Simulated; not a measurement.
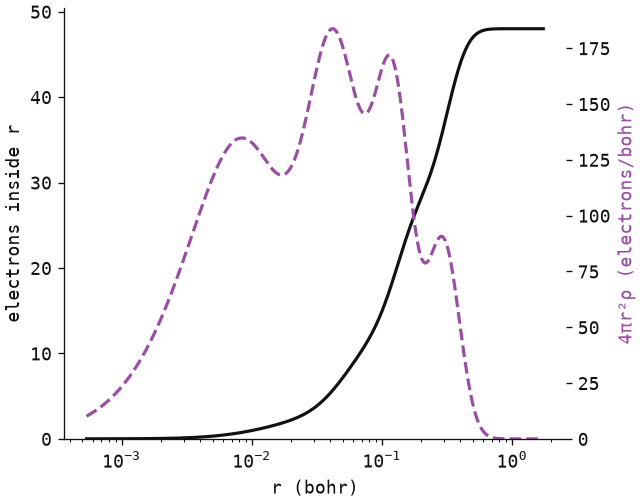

System: Np⁴⁵⁺ (Z = 93, 48 electrons), configuration [Kr] 4d10 4f2. Computed with the in-house radial solver: scalar-relativistic Kohn-Sham, r2SCAN, spin-unpolarised, spherical densities, finite nucleus.

The plot shows the number of electrons inside radius r (solid) and the radial density 4πr²ρ (dashed).

What does the plot show?

The count levels off at 48 electrons. Half of them lie within 0.158 bohr, 90 % within 0.387 bohr and 99 % within 0.548 bohr. The radial density has minima at 0.0171, 0.0737 and 0.215 bohr, where the count stands at 1.8, 10.9 and 29.4; these part the shells that the density resolves.

The run behind this needed 0.13 s of wall time on one thread (processor not recorded).
